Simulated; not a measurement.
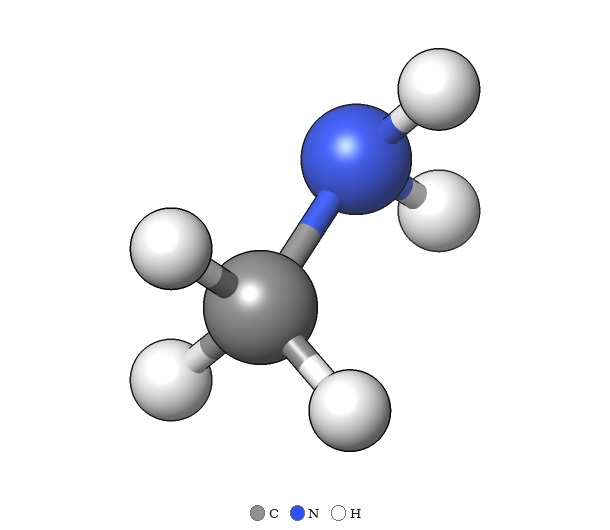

The computed structure is the end point of a PBE0-D4/def2-TZVP optimisation. No frequency run is at hand to confirm it as a minimum. Method: RKS PBE0-D4/def2-TZVPP.

> What is the dispersion correction?

−4.4 kJ/mol.

> Estimate the HOMO energy (Kohn–Sham orbital).

−6.79 eV.

> What is the HOMO–LUMO gap?

7.96 eV.

The PBE0-D4/def2-TZVPP run behind this (7 atoms in its input) needed 1.7 s of wall time on 2 threads of Arm Neoverse V1. The host was shared, so the time is rough. The program was a development build.
